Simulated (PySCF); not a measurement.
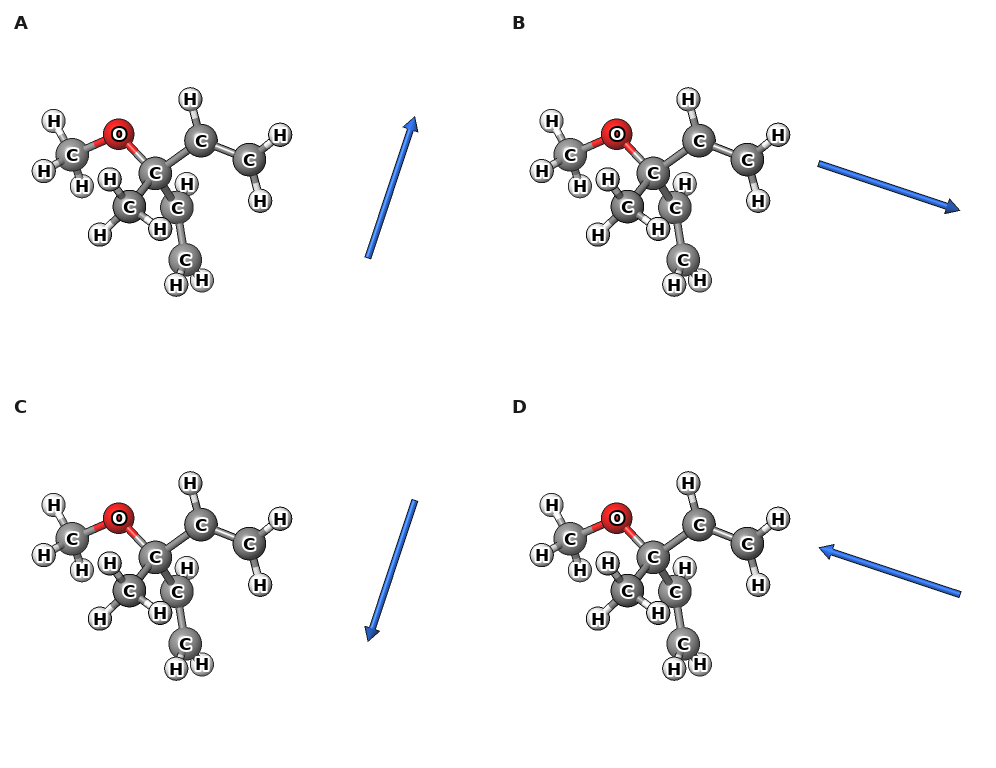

The same molecule four times, each with an arrow. The computed structure is the end point of a GFN2-xTB optimisation. No frequency run is at hand to confirm it as a minimum. Level of theory: PBE0/pcSseg-1, gas phase (PySCF 2.14.0).

Which arrow points along the dipole moment, from the negative to the positive end?

Answer. C. The dipole moment is 1.27 D.

Run time: the PBE0/pcSseg-1 NMR shielding run behind this (20 atoms in its input) took 32 s of wall time on one thread (processor not recorded).
